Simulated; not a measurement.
Nudged elastic band, with input and output: BSiH₆OF

- system: BSiH₆OF
- method: RKS PBE0-D4/6-31G*

It belongs to a series of runs on one base structure; here: band between the two ends.

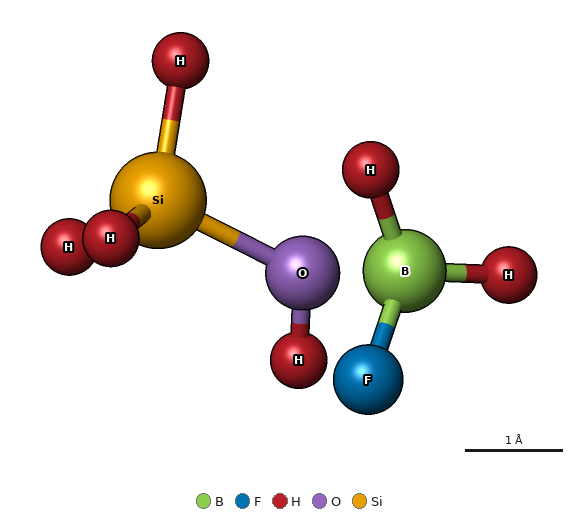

Figure 1. The starting structure (ball-and-stick view, seen at an oblique angle). Bond lengths as drawn: B–F 1.37 Å, B–H 1.21 to 1.22 Å, H–O 0.97 Å, H–Si 1.48 to 1.49 Å and O–Si 1.72 Å.

Summary:

| quantity | value |
| --- | --- |
| outcome | converged |
| highest image above the start | 0.785 eV |
| highest image above the end | 0.420 eV |
| hardware | 1 thread of Intel Xeon (Sapphire Rapids), 16 GiB of memory available, shared host |
| wall time | 3.3 min |
| peak memory | 0.17 GiB |

Notes:

Whether the highest image is a saddle point, and of what order, was not checked.

Input file:
```yaml
crystal:
  periodic: [false, false, false]
  atoms:
    - { symbol: B, position_ang: [-0.143126, -0.073124, 0.158218] }
    - { symbol: F, position_ang: [-0.626828, 0.077406, 1.43508] }
    - { symbol: H, position_ang: [0.842537, 0.568075, -0.110132] }
    - { symbol: H, position_ang: [-0.989415, -0.214679, -0.707064] }
    - { symbol: O, position_ang: [0.465137, -1.674461, 0.197653] }
    - { symbol: Si, position_ang: [-0.747643, -2.840356, -0.163304] }
    - { symbol: H, position_ang: [-0.19957, -4.128683, 0.337374] }
    - { symbol: H, position_ang: [-2.01289, -2.513446, 0.52871] }
    - { symbol: H, position_ang: [-0.884106, -2.851117, -1.633263] }
    - { symbol: H, position_ang: [0.948603, -1.797113, 1.029025] }
basis:
  gaussian: { orbitals: "6-31G*" }
hamiltonian:
  xc: pbe0
  dispersion: d4
neb:
  order_check: false
  images: 5
  f_tol: 0.05
  max_iterations: 60
  final_atoms:
    - { symbol: B, position_ang: [0.08298638, -0.14714477, -0.75850262] }
    - { symbol: F, position_ang: [0.17975157, -1.69456868, 2.67716737] }
    - { symbol: H, position_ang: [0.63098128, 0.84386841, -0.36673905] }
    - { symbol: H, position_ang: [-0.29107036, -0.2778039, -1.89393752] }
    - { symbol: O, position_ang: [-0.11710741, -1.14665168, 0.13856033] }
    - { symbol: Si, position_ang: [-0.87076699, -2.65337675, -0.09675123] }
    - { symbol: H, position_ang: [0.09281195, -3.70839799, 0.2875958] }
    - { symbol: H, position_ang: [-2.08811634, -2.69700329, 0.74429812] }
    - { symbol: H, position_ang: [-1.22337483, -2.7633019, -1.53666955] }
    - { symbol: H, position_ang: [0.25660374, -1.20311746, 1.87727535] }
  initial_path:
    images:
      - { positions_ang: [[-0.143126, -0.073124, 0.158218], [-0.626828, 0.077406, 1.43508], [0.842537, 0.568075, -0.110132], [-0.989415, -0.214679, -0.707064], [0.465137, -1.674461, 0.197653], [-0.747643, -2.840356, -0.163304], [-0.19957, -4.128683, 0.337374], [-2.01289, -2.513446, 0.52871], [-0.884106, -2.851117, -1.633263], [0.948603, -1.797113, 1.029025]] }
      - { positions_ang: [[-0.08002808, -0.05341527, 0.09233406], [-0.43023962, 0.06807693, 1.49914827], [0.92991508, 0.3579681, -0.26705839], [-0.97728591, -0.14676566, -0.69991541], [0.32584918, -1.65458402, 0.31903288], [-0.73819811, -2.86658408, -0.16511003], [-0.08122952, -4.11480842, 0.18418954], [-1.99573465, -2.74683256, 0.53239014], [-0.92909501, -2.76460617, -1.60871858], [0.62874564, -1.52594684, 1.18600451]] }
      - { positions_ang: [[-0.01693017, -0.03370654, 0.02645013], [-0.23365124, 0.05874785, 1.56321655], [1.01729317, 0.1478612, -0.42398477], [-0.96515681, -0.07885232, -0.69276683], [0.18656136, -1.63470703, 0.44041277], [-0.72875321, -2.89281215, -0.16691605], [0.03711095, -4.10093385, 0.03100508], [-1.97857931, -2.98021912, 0.53607027], [-0.97408402, -2.67809535, -1.58417416], [0.30888829, -1.25478069, 1.34298403]] }
      - { positions_ang: [[0.04616775, -0.01399781, -0.03943381], [-0.03706287, 0.04941878, 1.62728482], [1.10467125, -0.0622457, -0.58091116], [-0.95302772, -0.01093898, -0.68561824], [0.04727353, -1.61483005, 0.56179265], [-0.71930832, -2.91904023, -0.16872208], [0.15545143, -4.08705927, -0.12217939], [-1.96142396, -3.21360568, 0.53975041], [-1.01907303, -2.59158452, -1.55962974], [-0.01096907, -0.98361453, 1.49996354]] }
      - { positions_ang: [[0.05844062, -0.05838013, -0.27912342], [0.03520861, -0.53191037, 1.97724567], [0.9467746, 0.23979233, -0.50952046], [-0.73237527, -0.09989395, -1.08839134], [-0.00752011, -1.45877059, 0.42071521], [-0.76979454, -2.83048574, -0.1447318], [0.1345716, -3.96083884, 0.01441234], [-2.00365475, -3.04140489, 0.60793298], [-1.08717363, -2.64882365, -1.55197635], [0.07822187, -1.05678217, 1.62573414]] }
      - { positions_ang: [[0.0707135, -0.10276245, -0.51881302], [0.10748009, -1.11323952, 2.32720652], [0.78887794, 0.54183037, -0.43812975], [-0.51172281, -0.18884893, -1.49116443], [-0.06231376, -1.30271113, 0.27963777], [-0.82028077, -2.74193125, -0.12074152], [0.11369177, -3.83461841, 0.15100407], [-2.04588555, -2.86920409, 0.67611555], [-1.15527423, -2.70606278, -1.54432295], [0.16741281, -1.12994982, 1.75150475]] }
      - { positions_ang: [[0.08298638, -0.14714477, -0.75850262], [0.17975157, -1.69456868, 2.67716737], [0.63098128, 0.84386841, -0.36673905], [-0.29107036, -0.2778039, -1.89393752], [-0.11710741, -1.14665168, 0.13856033], [-0.87076699, -2.65337675, -0.09675123], [0.09281195, -3.70839799, 0.2875958], [-2.08811634, -2.69700329, 0.74429812], [-1.22337483, -2.7633019, -1.53666955], [0.25660374, -1.20311746, 1.87727535]] }
```

Launched with:
```bash
dft run input.yaml --threads 1 --pin off --max-ram 2048MiB --backend cpu --events-out ev --progress --plain --runs-dir out
```

What the program printed:
```
Engine: dft, x86_64-unknown-linux-gnu
Functional definition: PBE0
  parameter a = 0.25
  parameter kappa = 0.804
  parameter beta = 0.06672455060314922
  exchange = (1 - a)*pbe_x(kappa = kappa, mu = beta*pi^2/3) + a*exact_x
  correlation = pbe_c(beta = beta)
820 factors; integrals over basis functions are off by at most 6.8e-4 eV
mean field evaluation 1: about -13404.5823 eV, gradient 4.1e1 eV
mean field evaluation 2: about -13402.4010 eV, gradient 5.5e1 eV
mean field evaluation 4: about -13407.3073 eV, gradient 2.0e0 eV
mean field evaluation 8: about -13407.3355 eV, gradient 7.1e-2 eV
mean field -13407.33549356 eV, -492.7104915699 hartree, gradient 1.1e-5 eV, S^2 0.000000; 0 other end points of the search recorded, 0 dependent functions left out
the calculation of the forces begins
reference -13407.33551826 eV, -492.7104924775 hartree; 21, 21 occupied and 55, 55 virtual orbitals, 820 factors
812 factors; integrals over basis functions are off by at most 6.6e-4 eV
mean field evaluation 16: about -13403.5973 eV, gradient 4.6e1 eV
mean field -13406.97773938 eV, -492.6973443464 hartree, gradient 7.9e-6 eV, S^2 0.000000; 0 other end points of the search recorded, 0 dependent functions left out
[... from here on the field's lines of each further geometry are left out, up to the last ...]
NEB iter   1: max|band force component| = 9.082e1 eV/Å  barrier→ = 12.2716 eV  barrier← = 11.9065 eV  Δτ_max = 0.2000 Å  (165 SCF iters)
NEB iter   2: max|band force component| = 2.655e1 eV/Å  barrier→ = 5.6217 eV  barrier← = 5.2565 eV  Δτ_max = 0.1941 Å  (137 SCF iters)
NEB iter   3: max|band force component| = 1.290e1 eV/Å  barrier→ = 2.0576 eV  barrier← = 1.6924 eV  Δτ_max = 0.1962 Å  (135 SCF iters)
NEB iter   4: max|band force component| = 5.549e0 eV/Å  barrier→ = 1.6263 eV  barrier← = 1.2612 eV  Δτ_max = 0.1543 Å  (134 SCF iters)
NEB iter   5: max|band force component| = 2.612e0 eV/Å  barrier→ = 1.2782 eV  barrier← = 0.9131 eV  Δτ_max = 0.1320 Å  (129 SCF iters)
NEB iter   6: max|band force component| = 2.176e0 eV/Å  barrier→ = 0.9761 eV  barrier← = 0.6109 eV  Δτ_max = 0.2000 Å  (128 SCF iters)
NEB iter   7: max|band force component| = 2.866e0 eV/Å  barrier→ = 0.9763 eV  barrier← = 0.6112 eV  Δτ_max = 0.1021 Å  (134 SCF iters)
NEB iter   8: max|band force component| = 1.816e0 eV/Å  barrier→ = 1.1363 eV  barrier← = 0.7711 eV  Δτ_max = 0.1013 Å  (130 SCF iters)
NEB iter   9: max|band force component| = 1.460e0 eV/Å  barrier→ = 1.0730 eV  barrier← = 0.7079 eV  Δτ_max = 0.1005 Å  (129 SCF iters)
NEB iter  10: max|band force component| = 8.641e-1 eV/Å  barrier→ = 0.9016 eV  barrier← = 0.5364 eV  Δτ_max = 0.1001 Å  (127 SCF iters)
NEB iter  11: max|band force component| = 4.043e-1 eV/Å  barrier→ = 0.8369 eV  barrier← = 0.4718 eV  CI = image 2  Δτ_max = 0.2000 Å  (130 SCF iters)
NEB iter  12: max|band force component| = 1.971e0 eV/Å  barrier→ = 0.8197 eV  barrier← = 0.4546 eV  CI = image 2  Δτ_max = 0.1009 Å  (131 SCF iters)
NEB iter  13: max|band force component| = 3.297e-1 eV/Å  barrier→ = 0.8035 eV  barrier← = 0.4383 eV  CI = image 2  Δτ_max = 0.1083 Å  (128 SCF iters)
NEB iter  14: max|band force component| = 1.060e-1 eV/Å  barrier→ = 0.7981 eV  barrier← = 0.4329 eV  CI = image 2  Δτ_max = 0.0480 Å  (122 SCF iters)
NEB iter  15: max|band force component| = 5.064e-2 eV/Å  barrier→ = 0.7947 eV  barrier← = 0.4295 eV  CI = image 2  Δτ_max = 0.0353 Å  (120 SCF iters)
NEB iter  16: max|band force component| = 3.671e-2 eV/Å  barrier→ = 0.7924 eV  barrier← = 0.4272 eV  CI = image 2  Δτ_max = 0.0375 Å  (124 SCF iters)
NEB iter  17: max|band force component| = 4.403e-2 eV/Å  barrier→ = 0.7905 eV  barrier← = 0.4254 eV  CI = image 2  Δτ_max = 0.0399 Å  (25 SCF iters)
NEB iter  18: max|band force component| = 7.965e-2 eV/Å  barrier→ = 0.7886 eV  barrier← = 0.4235 eV  CI = image 2  Δτ_max = 0.0834 Å  (25 SCF iters)
NEB iter  19: max|band force component| = 1.208e-1 eV/Å  barrier→ = 0.7872 eV  barrier← = 0.4221 eV  CI = image 2  Δτ_max = 0.0417 Å  (124 SCF iters)
NEB iter  20: max|band force component| = 9.957e-2 eV/Å  barrier→ = 0.7861 eV  barrier← = 0.4209 eV  CI = image 2  Δτ_max = 0.0416 Å  (124 SCF iters)
NEB iter  21: max|band force component| = 3.589e-1 eV/Å  barrier→ = 0.7855 eV  barrier← = 0.4204 eV  CI = image 2  Δτ_max = 0.0208 Å  (120 SCF iters)
NEB iter  22: max|band force component| = 1.273e-1 eV/Å  barrier→ = 0.7852 eV  barrier← = 0.4201 eV  CI = image 2  Δτ_max = 0.0417 Å  (119 SCF iters)
NEB iter  23: max|band force component| = 5.042e-2 eV/Å  barrier→ = 0.7851 eV  barrier← = 0.4200 eV  CI = image 2  Δτ_max = 0.0834 Å  (118 SCF iters)
NEB iter  24: max|band force component| = 6.330e-2 eV/Å  barrier→ = 0.7850 eV  barrier← = 0.4199 eV  CI = image 2  Δτ_max = 0.0417 Å  (116 SCF iters)
the calculation of the forces begins
reference -13406.94392811 eV, -492.6961018052 hartree; 21, 21 occupied and 55, 55 virtual orbitals, 818 factors
820 factors; integrals over basis functions are off by at most 7.2e-4 eV
mean field evaluation 832: about -13406.5523 eV, gradient 3.0e-3 eV
mean field -13406.55231175 eV, -492.6817101692 hartree, gradient 6.9e-6 eV, S^2 0.000000; 1 other end points of the search recorded, 0 dependent functions left out
the calculation of the forces begins
reference -13406.55233576 eV, -492.6817110515 hartree; 21, 21 occupied and 55, 55 virtual orbitals, 820 factors
NEB iter  25: max|band force component| = 4.877e-2 eV/Å  barrier→ = 0.7850 eV  barrier← = 0.4198 eV  CI = image 2  Δτ_max = 0.0000 Å  (242 SCF iters)
```

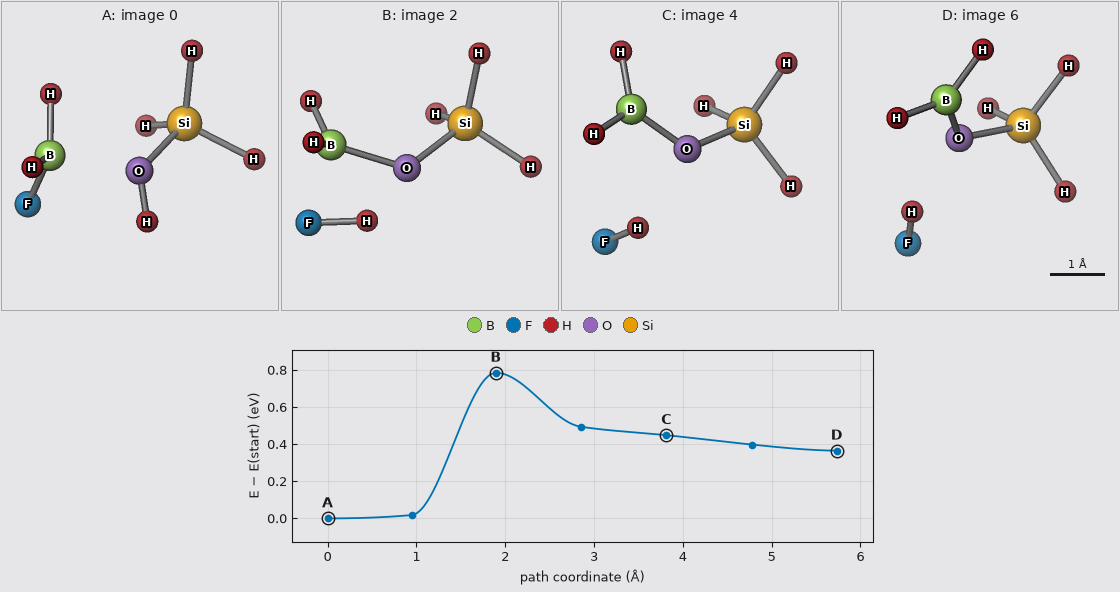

Figure 2. Images of the last band (counted from 0; ball-and-stick, seen at a tilt) above the energy along the path; the line is a cubic interpolation that uses the forces. The highest image is number 2, 0.785 eV above the start and 0.420 eV above the end (the climbing image); the end lies 0.365 eV above the start. The path is 5.73 Å long. The band converged in 25 iterations.

```
Total energy: -13406.68632735 eV, -492.6866351518 hartree
Atom 0 at    -0.033171    -0.215821     0.005949 Å, force     0.000082    -0.000532     0.000539 eV/Å
Atom 1 at     0.093736    -0.030462     1.623083 Å, force    -0.000068     0.000532    -0.000540 eV/Å
Atom 2 at     0.861838     0.396929    -0.496592 Å, force    -0.000413     0.000742    -0.000200 eV/Å
Atom 3 at    -1.175318    -0.006375    -0.302101 Å, force    -0.000611     0.000019     0.000766 eV/Å
Atom 4 at     0.291096    -1.672251     0.240834 Å, force     0.001377     0.003090    -0.001532 eV/Å
Atom 5 at    -0.714528    -2.932576    -0.250607 Å, force     0.000889    -0.004155     0.001344 eV/Å
Atom 6 at    -0.120470    -4.183028     0.283189 Å, force    -0.000546    -0.000250     0.001548 eV/Å
Atom 7 at    -2.086452    -2.745291     0.292549 Å, force    -0.000047     0.001375    -0.002914 eV/Å
Atom 8 at    -0.750070    -2.963247    -1.733391 Å, force    -0.001282     0.000996     0.000302 eV/Å
Atom 9 at     0.286037    -1.095377     1.409383 Å, force     0.000620    -0.001817     0.000686 eV/Å
Dipole moment:    -0.113632    -0.432677     0.071028 e Å
this run last wrote the band of iteration 25 to [file]; this run last wrote the band within `neb.f_tol` of iteration 17 to [file]
```

The last band as extended XYZ (Å, eV, eV/Å):
```
10
Properties=species:S:1:pos:R:3:forces:R:3 image=0 energy=-13407.47127
B    -0.1431   -0.0731    0.1582   -0.0012  -0.0093  -0.0063
F    -0.6268    0.0774    1.4351   -0.0025   0.0059  -0.0003
H     0.8425    0.5681   -0.1101   -0.0053   0.0047   0.0000
H    -0.9894   -0.2147   -0.7071    0.0054   0.0068   0.0059
O     0.4651   -1.6745    0.1977    0.0072   0.0022   0.0008
Si   -0.7476   -2.8404   -0.1633   -0.0014  -0.0060   0.0035
H    -0.1996   -4.1287    0.3374   -0.0006  -0.0002  -0.0011
H    -2.0129   -2.5134    0.5287    0.0008   0.0009  -0.0017
H    -0.8841   -2.8511   -1.6333    0.0001   0.0009   0.0020
H     0.9486   -1.7971    1.0290   -0.0025  -0.0058  -0.0027
10
Properties=species:S:1:pos:R:3:forces:R:3 image=1 energy=-13407.45318
B    -0.1130   -0.0473    0.1391   -0.0068   0.0125   0.0054
F    -0.2018    0.3266    1.4612   -0.0199   0.0261  -0.0090
H     0.8094    0.4158   -0.4818    0.0002   0.0004  -0.0001
H    -1.1756   -0.1928   -0.4347    0.0019  -0.0135  -0.0093
O     0.3772   -1.6957    0.3628    0.0018  -0.0097   0.0091
Si   -0.7125   -2.8917   -0.2080    0.0014   0.0067   0.0013
H    -0.1497   -4.1942    0.2325   -0.0049  -0.0010  -0.0008
H    -2.0624   -2.6923    0.3682    0.0012   0.0049   0.0070
H    -0.7011   -2.7680   -1.6789    0.0029   0.0139   0.0038
H     0.5821   -1.7080    1.3119    0.0224  -0.0403  -0.0074
10
Properties=species:S:1:pos:R:3:forces:R:3 image=2 energy=-13406.68630
B    -0.0332   -0.2158    0.0059    0.0001  -0.0005   0.0005
F     0.0937   -0.0305    1.6231   -0.0001   0.0005  -0.0005
H     0.8618    0.3969   -0.4966   -0.0004   0.0007  -0.0002
H    -1.1753   -0.0064   -0.3021   -0.0006   0.0000   0.0008
O     0.2911   -1.6723    0.2408    0.0014   0.0031  -0.0015
Si   -0.7145   -2.9326   -0.2506    0.0009  -0.0042   0.0013
H    -0.1205   -4.1830    0.2832   -0.0005  -0.0003   0.0015
H    -2.0865   -2.7453    0.2925    0.0000   0.0014  -0.0029
H    -0.7501   -2.9632   -1.7334   -0.0013   0.0010   0.0003
H     0.2860   -1.0954    1.4094    0.0006  -0.0018   0.0007
10
Properties=species:S:1:pos:R:3:forces:R:3 image=3 energy=-13406.97739
B    -0.0339   -0.2888   -0.3029   -0.0081  -0.0058  -0.0722
F     0.0180   -0.3015    2.1066   -0.0151  -0.0011   0.0338
H     0.8623    0.5012   -0.3622   -0.0045   0.0174   0.0282
H    -1.1811    0.0166   -0.4888   -0.0038  -0.0027  -0.0151
O     0.3066   -1.6097   -0.1406    0.0213   0.0517  -0.0244
Si   -0.7468   -2.9074   -0.3290   -0.0234  -0.0249   0.0426
H    -0.1305   -4.0559    0.3807    0.0063   0.0060  -0.0073
H    -2.0724   -2.5999    0.2677   -0.0040   0.0221  -0.0181
H    -0.8876   -3.2092   -1.7759   -0.0089  -0.0269  -0.0026
H     0.5181   -0.9929    1.7168    0.0402  -0.0358   0.0350
10
Properties=species:S:1:pos:R:3:forces:R:3 image=4 energy=-13407.02255
B    -0.0285   -0.2201   -0.4989    0.0048   0.0084  -0.0069
F     0.0560   -0.8600    2.4497    0.0034  -0.0438   0.0117
H     0.7861    0.6311   -0.2892   -0.0077   0.0125   0.0036
H    -1.0745    0.0048   -1.0489   -0.0003  -0.0064  -0.0216
O     0.2745   -1.4854   -0.0948   -0.0021  -0.0108  -0.0002
Si   -0.7696   -2.8130   -0.2511   -0.0177   0.0083  -0.0140
H    -0.1116   -3.9384    0.4525   -0.0021   0.0281   0.0350
H    -2.0852   -2.4984    0.3556    0.0050  -0.0032   0.0059
H    -0.9277   -3.1306   -1.6932    0.0061   0.0022  -0.0051
H     0.5332   -1.1374    1.6905    0.0106   0.0047  -0.0085
10
Properties=species:S:1:pos:R:3:forces:R:3 image=5 energy=-13407.07295
B    -0.0035   -0.1546   -0.6636    0.0029   0.0054   0.0027
F     0.1449   -1.3987    2.6393    0.0072  -0.0275   0.0086
H     0.6925    0.7626   -0.3329   -0.0089   0.0087  -0.0068
H    -0.7937   -0.0787   -1.5668    0.0168  -0.0099  -0.0291
O     0.1256   -1.3146    0.0324   -0.0265  -0.0031  -0.0120
Si   -0.8070   -2.7248   -0.1591    0.0200   0.0139   0.0162
H    -0.0418   -3.8232    0.4705    0.0025   0.0082   0.0018
H    -2.1196   -2.5364    0.5008   -0.0038  -0.0002   0.0048
H    -0.9831   -2.9726   -1.6136   -0.0065   0.0103   0.0054
H     0.4383   -1.2064    1.7654   -0.0036  -0.0059   0.0084
10
Properties=species:S:1:pos:R:3:forces:R:3 image=6 energy=-13407.10613
B     0.0830   -0.1471   -0.7585   -0.0223   0.0023   0.0026
F     0.1798   -1.6946    2.6772    0.0041  -0.0109   0.0129
H     0.6310    0.8439   -0.3667    0.0077  -0.0035   0.0013
H    -0.2911   -0.2778   -1.8939    0.0129  -0.0034   0.0084
O    -0.1171   -1.1467    0.1386   -0.0022  -0.0066  -0.0167
Si   -0.8708   -2.6534   -0.0968    0.0013   0.0098   0.0014
H     0.0928   -3.7084    0.2876    0.0004  -0.0015   0.0026
H    -2.0881   -2.6970    0.7443    0.0063  -0.0012   0.0005
H    -1.2234   -2.7633   -1.5367   -0.0023   0.0015   0.0001
H     0.2566   -1.2031    1.8773   -0.0060   0.0135  -0.0130
```
